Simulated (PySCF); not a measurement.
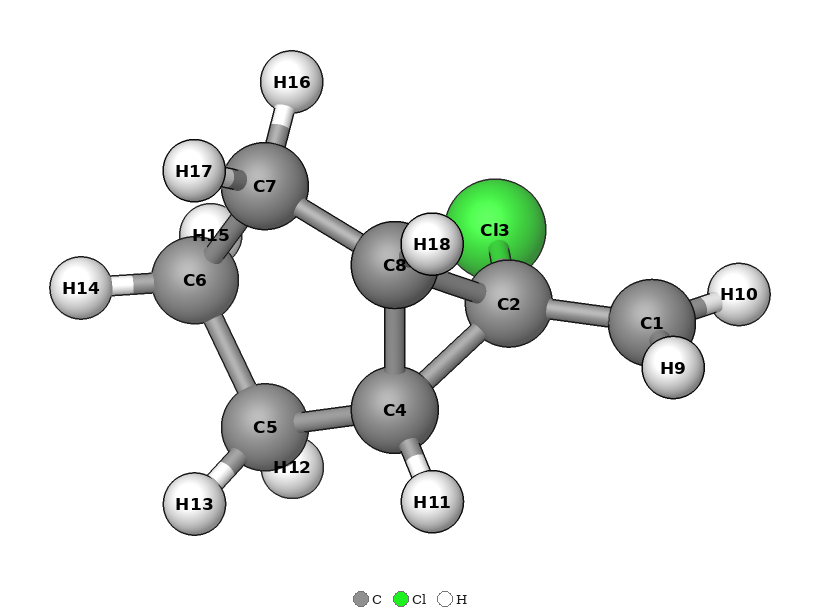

State: neutral, doublet. Computed geometry: GFN2-xTB optimisation. No frequency run is at hand to confirm it as a minimum. Method: UKS B3LYP, pcH-1 on C Cl H, non-relativistic (PySCF 2.14.0).

Give the isotropic hyperfine couplings (Fermi-contact term alone) of C1, C2, Cl3, C4, C5, C6, C7, C8, H9, H10, H11, H12, H13, H14, H15, H16, H17, H18.

```csv
atom,isotope,a_iso (MHz)
C1,13C,78.4
C2,13C,−45.9
Cl3,35Cl,−1.3
C4,13C,52.5
C5,13C,5.9
C6,13C,−0.5
C7,13C,5.9
C8,13C,52.2
H9,1H,−58.0
H10,1H,−61.9
H11,1H,−4.6
H12,1H,3.7
H13,1H,11.0
H14,1H,−0.3
H15,1H,−0.1
H16,1H,3.6
H17,1H,10.9
H18,1H,−4.5
```

Cost: the PySCF run behind this (18 atoms in its input) took 1.9 min on one thread of Arm Neoverse V1, with a peak memory of 0.97 GiB. The host was shared with other jobs.
